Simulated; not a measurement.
# WSO: complex band structure, part 2 of 4

Wanted: the relaxed cell of WSO, its band edges and its decay constants. It is built by putting O for part of the S in the WS2 structure of space group R3m, with the volume rescaled by atomic radii. The parent structure comes from the Materials Project.

r2SCAN DFT, plane waves, PAW files (the session's first sound run).

So far. Step 2 (Cell and atoms at rest): The largest force component on a free atom ends at 7.2e-4 eV/Å.

The structure was built from a prototype and need not be the compound's stable phase.

### Step 3. Band edges

The energy window and the wavevectors of the next steps follow from the band edges, so these are searched first, off the mesh as well.

input.yaml reads:

```yaml
crystal:
  lattice:
    - [1.4950237778, 0.8631523806, 5.7944636394]
    - [-1.4950237778, 0.8631523806, 5.7944636394]
    - [0.0, -1.7263047611, 5.7944636394]
  atoms:
    - { symbol: W, position: [0.990557566, 0.990557566, 0.990557566] }
    - { symbol: O, position: [0.59012919, 0.59012919, 0.59012919] }
    - { symbol: S, position: [0.750613244, 0.750613244, 0.750613244] }
kpoints:
  mp_grid: { grid: [10, 10, 10] }
  band_path: { path: [VBM, CBM], npoints: 30 }
scf:
  occupations: { method: fixed }
hamiltonian:
  xc: r2scan
output:
  eigenvalues: true
  write_potential: true
  write_density: true
  volumetric_format: npy
```

Command:

```console
> dft run input.yaml --threads 2 --pin off --max-ram 4096MiB --backend cpu --events-out ev --progress --plain --runs-dir out
```

Numbers of over 12 decimals in the logs are rounded to 6 here.

Output:

```text
[...]
Crystal: 3 atoms, lattice volume = 44.864 Å³
Basis set: ecut = 500 eV, 1167 PW (Γ), FFT grids on a1−a2, a2, −a2+a3, exchange–correlation on 96×180×96 points (64 copies of the dense FFT grid, shifted against one another)
Bands: 17, of which v1, the nominal top of the filled ones, is band 13 counted from 1 (12 counted from 0)
Symmetry: 6 space group operations
[...]
k-points: 116 of 1000 (time reversal used)
[...]
SCF iter   1: F=—  HF=-11873.128431 eV  |F-HF|=—  |Δ(HF+E_count)|=         —  Δρ=1.04e-2  dr2=2.79e-2  dr2_τ=1.32e-1  ethr=1.77e-3  ⟨swp⟩=5.0  Hψ=9788  notcnv=0  defer=212
[...]
SCF iter   9: F=-11873.222947 eV  HF=-11873.222947 eV  |F-HF|=1.14e-9  |Δ(HF+E_count)|=   1.43e-8  Δρ=3.57e-6  dr2=3.99e-9  dr2_τ=2.97e-10  ethr=3.85e-10  ⟨swp⟩=2.0  Hψ=3944  notcnv=0
SCF 1 converged in 9 iterations: F = -11873.222947 eV  dr2 = 3.99e-9
[...]
NSCF: frozen V_eff on 32 k-points
[...]
SCF converged after 9 iterations
Free energy (F): -11873.222947 eV
[...]
Internal energy: -11873.222947 eV  (E = F + TS)
E sigma→0 (E₀):  -11873.222947 eV
Fermi energy:    11.926161 eV
[...]
--- Band table (eV; the first three rows and the last of 116) ---
  k-point 0: bands = [... 9 lower, 8.7616, 9.2330, 9.2330, 11.1978, 14.1156, 14.1156, 14.8272, 14.8272]
  k-point 1: bands = [... 9 lower, 8.4309, 9.0852, 9.1042, 11.1223, 13.9121, 14.1348, 14.5853, 15.0303]
  k-point 2: bands = [... 9 lower, 7.4175, 8.8785, 8.9824, 10.6381, 13.7544, 14.1229, 14.5829, 15.5848]
  k-point 115: bands = [... 9 lower, 7.2769, 9.2548, 9.2548, 11.9262, 14.1221, 14.1221, 14.7813, 14.7813]
```

The job ended after 11 s (2 threads of Intel Xeon 6975P-C (Granite Rapids), shared host; peak memory 0.52 GiB; 21 s of CPU time).

Reading the cycles: dr2 is the Hartree energy of the density residual (eV), the measure of convergence; HF is the Harris–Foulkes estimate of the energy, which meets the free energy F at convergence.

Numbers from this step:

| Quantity | Value |
| --- | --- |
| free energy | -11873.2229 eV |
| Fermi energy | 11.93 eV |
| gap on the k-mesh | 1.489 eV |
| gap on path | 1.358 eV, by band count; negative where bands overlap |
| direct gap on path | 2.196 eV |
| edge places on path | 0, 1.522 1/A along the path |

The electronic bands at the labelled points (eV, zero at the Fermi level (highest filled level under fixed occupations); v1 is the highest filled band, c1 the lowest empty one):

```csv
point,v4,v3,v2,v1,c1,c2,c3,c4
VBM,-4.65,-2.67,-2.67,0.00,2.20,2.20,2.86,2.86
CBM,-5.67,-4.82,-3.72,-1.31,1.36,3.13,3.99,4.89
```

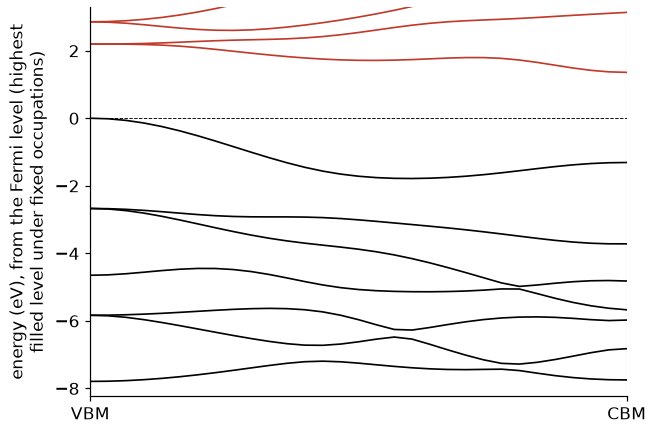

Electronic bands along the path; lines of filled and empty bands in two colours.

The searched edges give 1.36 eV, under the 1.49 eV of the mesh, which misses an edge.

### Step 4. Decaying states in the gap, plane (110), k-mesh 16×16×16

This step: r2SCAN DFT, plane waves, PAW files; complex bands by layer matching along the plane's normal.

The same crystal is laid in a cell whose first two vectors span the (110) plane (indices of the standard conventional cell, whose axes can be ordered otherwise than in the bulk input). At fixed energy and wavevector in the plane the solver finds all kz, real and complex. A few wavevectors are listed, (0, 0) and (0.3255, -0.013) in units of the plane's reciprocal vectors; the slowest state needn't be among them.

input.yaml reads:

```yaml
crystal:
  lattice:
    - [6.046150593, 0.0, 0.0]
    - [-1.478690325, 4.963328327, 0.0]
    - [-0.739345162, 2.481664163, 1.495023778]
  atoms:
    - { symbol: W, position: [0.971672698, 0.990557566, 0.0] }
    - { symbol: O, position: [0.77038757, 0.59012919, 0.0] }
    - { symbol: S, position: [0.251839732, 0.750613244, 0.0] }
kpoints:
  mp_grid: { grid: [16, 16, 16] }
scf:
  occupations: { method: fixed }
hamiltonian:
  xc: r2scan
output:
  eigenvalues: true
  transmission:
    leads: [[0, 0]]
    kpoints: [[0.0, 0.0], [0.3255, -0.013]]
    e_range: [-1.0, 2.36]
    de: 0.07
```

Output:

```text
[...]
Crystal: 3 atoms, lattice volume = 44.864 Å³
Basis set: ecut = 500 eV, 1167 PW (Γ), exchange–correlation on 180×160×96 points (64 copies of the dense FFT grid, shifted against one another)
Bands: 17, of which v1, the nominal top of the filled ones, is band 13 counted from 1 (12 counted from 0)
Symmetry: 6 space group operations
[...]
k-points: 417 of 4096 (time reversal used)
[...]
SCF iter   1: F=—  HF=-11873.128427 eV  |F-HF|=—  |Δ(HF+E_count)|=         —  Δρ=1.04e-2  dr2=2.79e-2  dr2_τ=1.32e-1  ethr=1.77e-3  ⟨swp⟩=5.0  Hψ=35170  notcnv=0  defer=753
[...]
SCF iter   9: F=-11873.222937 eV  HF=-11873.222937 eV  |F-HF|=2.03e-9  |Δ(HF+E_count)|=   1.46e-8  Δρ=3.97e-6  dr2=5.27e-9  dr2_τ=3.57e-10  ethr=3.85e-10  ⟨swp⟩=2.0  Hψ=14178  notcnv=0
SCF 1 converged in 9 iterations: F = -11873.222937 eV  dr2 = 5.27e-9
[...]
transmission: 3 of 6 steps passed
transmission: 6 of 6 steps passed
SCF converged after 9 iterations
Free energy (F): -11873.222937 eV
[...]
Internal energy: -11873.222937 eV  (E = F + TS)
E sigma→0 (E₀):  -11873.222937 eV
Fermi energy:    11.926163 eV
[...]
--- Band table (eV; the first three rows and the last of 417) ---
  k-point 0: bands = [... 9 lower, 8.7616, 9.2330, 9.2330, 11.1978, 14.1156, 14.1156, 14.8272, 14.8272]
  k-point 1: bands = [... 9 lower, 8.3970, 8.9481, 9.1990, 11.0958, 13.9096, 14.0643, 14.6409, 15.0292]
  k-point 2: bands = [... 9 lower, 7.4445, 8.3790, 9.2572, 10.5909, 13.5615, 14.1774, 14.7159, 15.6589]
  k-point 416: bands = [... 9 lower, 7.2769, 9.2548, 9.2548, 11.9262, 14.1221, 14.1221, 14.7813, 14.7813]
--- Transmission ---
  basis      : 317 plane waves across, 3 finite elements along
  points     : 2, as listed
  energies   : 49 from -1.000000 to 2.360000 eV about the Fermi level, 0.070000 eV apart; the leads are filled to 0.703308 eV, and channels, transmission and decay are at 0.680000 eV
  crystal 0  : W1S1O1, at the sites [0, 0], period 1.4950 Å: whole cells are its period
    offset         : up to 0.0000 Å between an atom of the period and one for which it stands
    channels       : 0.000000e0 a spin
    conductance    : none, the energies end too early or step too widely for 300 K: set another output.transmission.e_range or a lower de, or, where they end at an eighth of basis.ecutwfc, a higher one
    slowest decay  : 0.2454 /Å at (0.3255, -0.0130)
```

The job ended after 49 s (2 threads; peak memory 1 GiB; 96 s of CPU time).

Numbers from this step:

```
gap on the k-mesh                                         : 1.407 eV
level to which the leads are filled                       : 0.7033 eV from the Fermi level
decay constant at the filling level, zone centre          : 0.2566 Å⁻¹
decay constant at the filling level, slowest listed point : 0.2454 Å⁻¹
```

K parallel (0, 0); values up to 1.5 1/Å, a degenerate pair printed once or twice; energies at which all values exceed this have no row. Table of Im kz of the slowest decaying states by energy, zero at the highest filled level on the SCF mesh:

```csv
energy (eV),decay 1 (Å⁻¹),decay 2 (Å⁻¹),decay 3 (Å⁻¹),decay 4 (Å⁻¹)
-1.000,0.237,0.324,0.458,0.466
-0.510,0.273,0.293,0.404,0.473
-0.020,0.300,0.347,0.398,0.452
0.470,0.277,0.366,0.393,0.411
1.030,0.197,0.318,0.348,0.378
1.520,0.0447,0.287,0.347,0.455
2.010,0.108,0.158,0.251,0.402
```

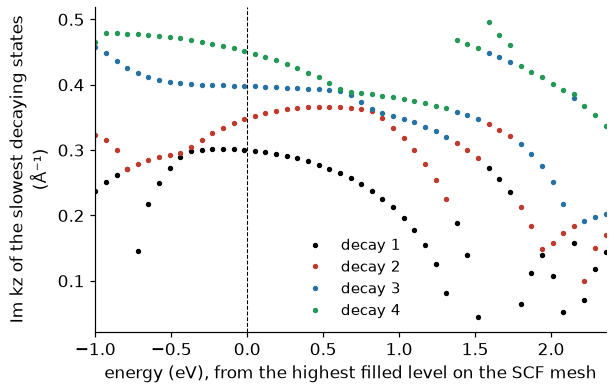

Im kz of the slowest decaying states against energy.

K parallel (0.3255, -0.013); values up to 1.5 1/Å, a degenerate pair printed once or twice; energies at which all values exceed this have no row. Table of Im kz of the slowest decaying states by energy, zero at the highest filled level on the SCF mesh:

```csv
energy (eV),decay 1 (Å⁻¹),decay 2 (Å⁻¹),decay 3 (Å⁻¹),decay 4 (Å⁻¹)
-1.0000,0.222,0.340,0.410,0.469
-0.7200,0.265,0.347,0.458,0.472
-0.5100,0.280,0.349,0.471,0.487
-0.2300,0.289,0.345,0.467,0.519
-0.0200,0.163,0.288,0.333,0.460
0.2600,0.279,0.302,0.449,0.534
0.4700,0.266,0.328,0.436,0.535
0.7500,0.237,0.352,0.414,0.498
1.0300,0.187,0.367,0.381,0.450
1.2400,0.119,0.345,0.368,0.419
1.5200,0.261,0.351,0.382,0.445
1.7300,0.128,0.323,0.350,0.410
2.0100,0.0965,0.241,0.279,0.351
2.2200,0.117,0.125,0.179,0.287
```

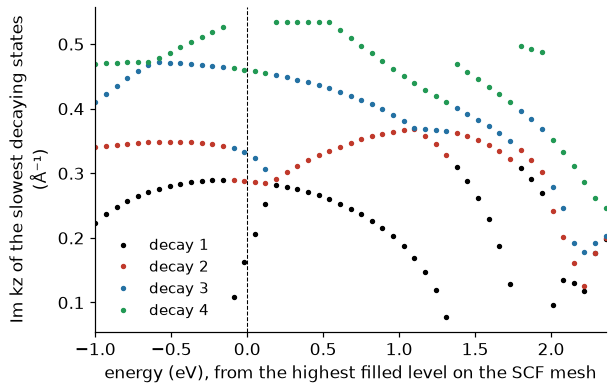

Im kz of the slowest decaying states against energy.

K parallel (0.3255, -0.013). Table of Re kz of states that move upwards by energy, zero at the highest filled level on the SCF mesh:

```csv
energy (eV),channel 1 (Å⁻¹),channel 2 (Å⁻¹),channel 3 (Å⁻¹),channel 4 (Å⁻¹)
-1.0000,-0.422,-,-,-
-0.7200,-0.336,-,-,-
-0.5100,-0.264,-,-,-
-0.2300,-0.124,-,-,-
-0.0200,-,-,-,-
0.2600,-,-,-,-
0.4700,-,-,-,-
0.7500,-,-,-,-
1.0300,-,-,-,-
1.2400,-,-,-,-
1.5200,-1.24,1.55,-,-
1.7300,-1.15,1.65,-,-
2.0100,-0.348,1.76,-,-
2.2200,0.312,1.86,-,-
```

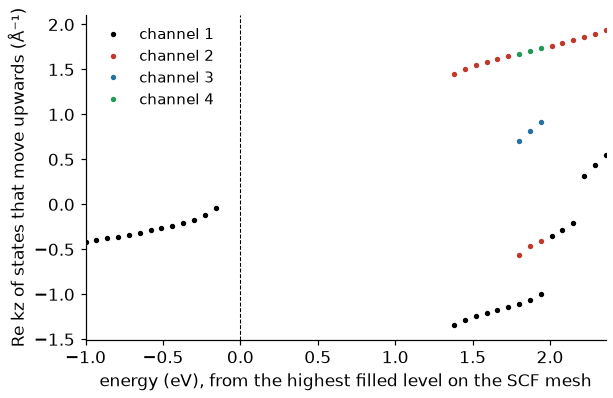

Re kz of states that move upwards, plotted against energy.

At the listed wavevectors the last open channel is at -0.16 eV and the next at +1.38 eV on the grid. At +0.68 eV, the grid energy nearest the filling level (the middle of the gap on the SCF mesh), the slowest state at the listed wavevectors decays with κ = 0.245 Å⁻¹, its amplitude falling by e over 4.1 Å. Through 1 nm of this crystal that state's transmission falls by exp(−2 × 0.245 Å⁻¹ × 10 Å) = 0.0074.

### Step 5. Decay over the two-dimensional zone

The listed points could miss the slowest state, so one energy near mid-gap is solved on a mesh of 6×12.

Edit input.yaml of step 4 so:

```diff
@@ -17,6 +17,2 @@
   eigenvalues: true
-  transmission:
-    leads: [[0, 0]]
-    kpoints: [[0.0, 0.0], [0.3255, -0.013]]
-    e_range: [-1.0, 2.36]
-    de: 0.07
+  transmission: { leads: [[0, 0]], kmesh: [6, 12], e_range: [0.68, 0.69], de: 0.05 }
```

Output:

```text
[...]
Crystal: 3 atoms, lattice volume = 44.864 Å³
Basis set: ecut = 500 eV, 1167 PW (Γ), exchange–correlation on 180×160×96 points (64 copies of the dense FFT grid, shifted against one another)
Bands: 17, of which v1, the nominal top of the filled ones, is band 13 counted from 1 (12 counted from 0)
Symmetry: 6 space group operations
[...]
k-points: 417 of 4096 (time reversal used)
[...]
SCF iter   1: F=—  HF=-11873.128427 eV  |F-HF|=—  |Δ(HF+E_count)|=         —  Δρ=1.04e-2  dr2=2.79e-2  dr2_τ=1.32e-1  ethr=1.77e-3  ⟨swp⟩=5.0  Hψ=35170  notcnv=0  defer=753
[...]
SCF iter   9: F=-11873.222937 eV  HF=-11873.222937 eV  |F-HF|=2.03e-9  |Δ(HF+E_count)|=   1.46e-8  Δρ=3.97e-6  dr2=5.27e-9  dr2_τ=3.57e-10  ethr=3.85e-10  ⟨swp⟩=2.0  Hψ=14178  notcnv=0
SCF 1 converged in 9 iterations: F = -11873.222937 eV  dr2 = 5.27e-9
[...]
transmission: 12 of 114 steps passed
transmission: 24 of 114 steps passed
[...]
transmission: 114 of 114 steps passed
SCF converged after 9 iterations
Free energy (F): -11873.222937 eV
[...]
Internal energy: -11873.222937 eV  (E = F + TS)
E sigma→0 (E₀):  -11873.222937 eV
Fermi energy:    11.926163 eV
[...]
--- Band table (eV; the first three rows and the last of 417) ---
  k-point 0: bands = [... 9 lower, 8.7616, 9.2330, 9.2330, 11.1978, 14.1156, 14.1156, 14.8272, 14.8272]
  k-point 1: bands = [... 9 lower, 8.3970, 8.9481, 9.1990, 11.0958, 13.9096, 14.0643, 14.6409, 15.0292]
  k-point 2: bands = [... 9 lower, 7.4445, 8.3790, 9.2572, 10.5909, 13.5615, 14.1774, 14.7159, 15.6589]
  k-point 416: bands = [... 9 lower, 7.2769, 9.2548, 9.2548, 11.9262, 14.1221, 14.1221, 14.7813, 14.7813]
--- Transmission ---
  basis      : 317 plane waves across, 3 finite elements along
  points     : 38, standing for a mesh of 6 x 12
  energies   : 1 from 0.680000 to 0.680000 eV about the Fermi level; the leads are filled to 0.703308 eV, and channels, transmission and decay are at 0.680000 eV
  crystal 0  : W1S1O1, at the sites [0, 0], period 1.4950 Å: whole cells are its period
[...]
channels       : 0.000000e0 a spin
    conductance    : none, crystal 0 has no channel at the energies, or these end too early or step too widely for 300 K: set another output.transmission.e_range or a lower de, or, where they end at an eighth of basis.ecutwfc, a higher one
    slowest decay  : 0.2424 /Å at (0.5000, 0.0000)
```

It took 55 s on 2 threads; peak memory 0.93 GiB.

Numbers from this step:

| Quantity | Value |
| --- | --- |
| least decay constant on the mesh | 0.2424 Å⁻¹ |

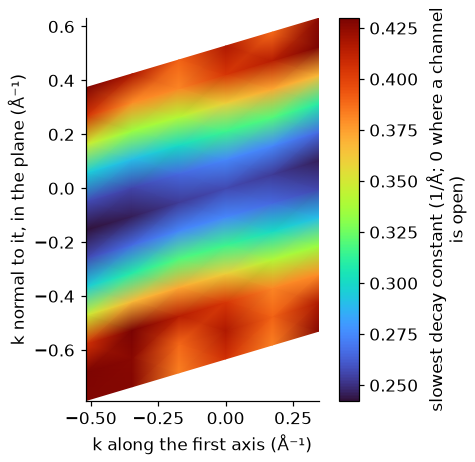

Slowest decay constant (1/Å; 0 where a channel is open) over k1 and k2. At 0.6800 eV from the Fermi level.

The least value on the mesh is 0.242 Å⁻¹ at +0.68 eV. At that energy the listed points give about 0.245 Å⁻¹ by interpolation, so the mesh holds no clearly slower state.

(Part 2 of 4 ends here.)

[Logs are printed without paths, hosts, clocks, repeated set-up lines and the standing remarks that a program may print on its own settings, such as how far it seeks lower states.]

[Hosts, paths, dates, database ids (printed as entryN), source tags and the programs' standing remarks are cut or masked in the printed files.]
